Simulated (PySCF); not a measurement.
# Run report: H2O, geometry relaxation

H2O (water), computed with PBE0-D3(BJ)/def2-SVP geometry optimisation, gas phase (PySCF 2.14.0).

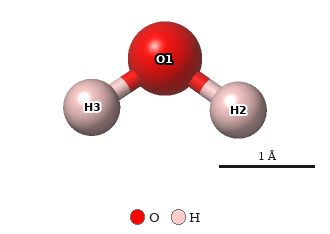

The structure as given in the input (ball-and-stick view, seen at a tilt; atoms are numbered from 1 in the order of the input).

**Input file**
```
{"job": {"xc": "PBE0", "basis": "def2-SVP", "d3": "d3bj", "grid": 1, "kind": "geom"}, "charge": 0, "multiplicity": 1}
O      0.010365     0.377659    -0.005300
H     -0.765734    -0.185763    -0.022359
H      0.778330    -0.196972     0.002552
```

The first line tells a small driver script what to run in PySCF; the rest is the geometry in Å.

Hardware: 1 CPU thread, shared host.

Launch command:
```bash
OMP_NUM_THREADS=1 python <driver script> task.json out
```

**The program's output**
```
step   0  E = -76.27620724  max force = 0.010987
step   1  E = -76.27660809  max force = 0.000966
step   2  E = -76.27660992  max force = 0.000193
optimisation converged
```

**Trajectory as extended XYZ (Å, eV, eV/Å), 3 frames, from step=0 to step=2**
```
3
Properties=species:S:1:pos:R:3:forces:R:3 step=0 energy=-2075.58132
O     0.0104    0.3777   -0.0053    0.0029   0.5650   0.0047
H    -0.7657   -0.1858   -0.0224    0.1159  -0.2831  -0.0004
H     0.7783   -0.1970    0.0026   -0.1187  -0.2819  -0.0043
3
Properties=species:S:1:pos:R:3:forces:R:3 step=1 energy=-2075.59223
O     0.0102    0.3984   -0.0051    0.0006  -0.0497   0.0008
H    -0.7428   -0.1976    0.0685   -0.0005   0.0249  -0.0004
H     0.7555   -0.2059   -0.0886   -0.0002   0.0248  -0.0004
3
Properties=species:S:1:pos:R:3:forces:R:3 step=2 energy=-2075.59228
O     0.0103    0.3972   -0.0050    0.0002  -0.0099   0.0012
H    -0.7439   -0.1968    0.0686    0.0049   0.0052  -0.0011
H     0.7565   -0.2054   -0.0887   -0.0051   0.0047  -0.0001
```

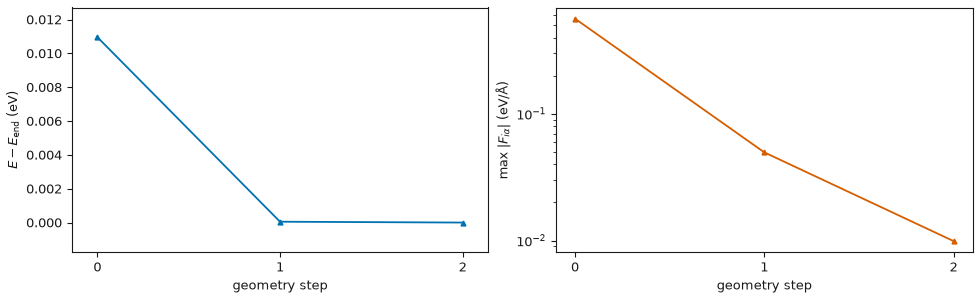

Progress of the relaxation, step by step (steps are counted from 0).

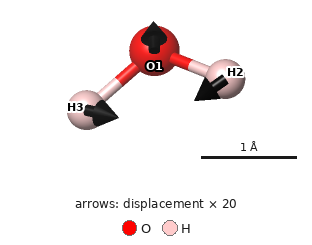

The starting structure with the displacements as black arrows, magnified 20 times (ball-and-stick view, seen at a tilt). The two geometries are laid on each other by the best rigid fit. The largest moves after the best rigid fit, 0.020 Å, are those of H2 and H3. By element the largest moves are H 0.020 Å, O 0.019 Å. Among the angles that change: H2–O1–H3 107.2° → 103.2°. Over 2 geometry steps the energy falls by 0.011 eV. Largest force component: 0.56 eV/Å at the start, 0.0099 eV/Å at the end. (Atoms are counted from 1 in the order of the input.)

**Results in brief**

```csv
quantity,value
outcome,converged
total energy,−76.276610 hartree
dipole moment,2.03 D
point group,C2v
wall time,0.95 s
peak memory,0.23 GiB
```

Hardware used: one thread of Intel Xeon at 2.8 GHz. The machine was shared with other jobs.
